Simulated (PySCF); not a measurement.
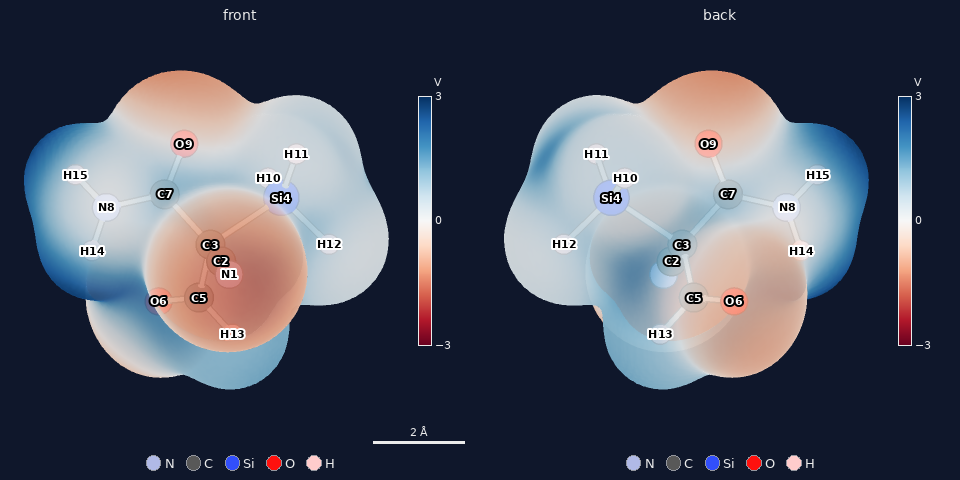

The picture shows: C$_{4}$H$_{6}$N$_{2}$O$_{2}$Si. The molecular electrostatic potential painted on the density surface at 0.002 e/bohr³, seen from the front and from behind; the colour scale runs from red (negative) to blue (positive).

Geometry: GFN2-xTB.

Computed with PBE0/def2-SVPD, SCF density, gas phase in PySCF 2.14.0.

Input

```
{"job": {"kind": "uv", "xc": "PBE0", "basis": "def2-SVPD", "nstates": 8, "ntriplets": 3}, "charge": 0, "multiplicity": 1}
N     -0.069960     1.956675    -2.082114
C     -0.118387     1.107451    -1.315378
C     -0.157685     0.058848    -0.356919
Si    -1.656057     0.431615     0.880010
C     -0.294020    -1.271432    -0.985707
O      0.359690    -2.241610    -0.699645
C      0.953170     0.183567     0.653258
N      2.188295    -0.168293     0.296333
O      0.649385     0.611533     1.756479
H     -1.630575    -0.605842     1.894241
H     -1.587969     1.830229     1.257011
H     -2.828109     0.234050     0.010234
H     -1.092803    -1.315089    -1.748920
H      2.362316    -0.644017    -0.572809
H      2.918294    -0.159695     0.992014
```

Command:

```sh
OMP_NUM_THREADS=1 python probes_run.py task.json out
```

Describe the electrostatic potential map.

The most negative region (about −1.6 V, or −37 kcal/mol for a unit charge) lies over N1, the most positive (about +2.7 V, or +62 kcal/mol for a unit charge) over H14 and H15. N1 is a likely acceptor of a hydrogen bond.

How polar is the molecule by this calculation?

Its dipole moment is 2.13 D.

Timing: the TDDFT PBE0/def2-SVPD run behind this (15 atoms in its input) took 58 s on one thread of Arm Neoverse V1, with a peak memory of 0.91 GiB. The host was shared with other jobs, which can slow a run.
